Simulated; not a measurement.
C₂₅H₈N₁₆OOs (OsCO tetrapyrazinoporphyrazine), 51 atoms.

Geometry: r2SCAN-D4/def2-SVP; core potentials replace the inner electrons of Os.

Method: RKS PBE0-D4/def2-SVP.

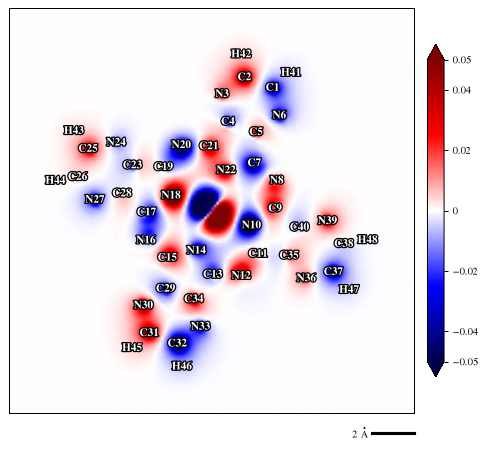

C₂₅H₈N₁₆OOs (OsCO tetrapyrazinoporphyrazine). The LUMO on the plane of atoms C19, N20 and C21 (values in Å⁻³ᐟ²; the overall sign is arbitrary).

### What is the character of this orbital?

No atom holds more than about 5 % of it (Hirshfeld); by element the shares are C 55 % and N 35 %. It is one of a degenerate set, so its orientation is arbitrary. Its energy is −3.62 eV.

The PBE0-D4/def2-SVP single point behind this (51 atoms in its input) took 5 s on one NVIDIA H100 GPU, with 2 threads of AMD EPYC 7R13. The host and GPU were shared, so the time is rough. The program was a development build.
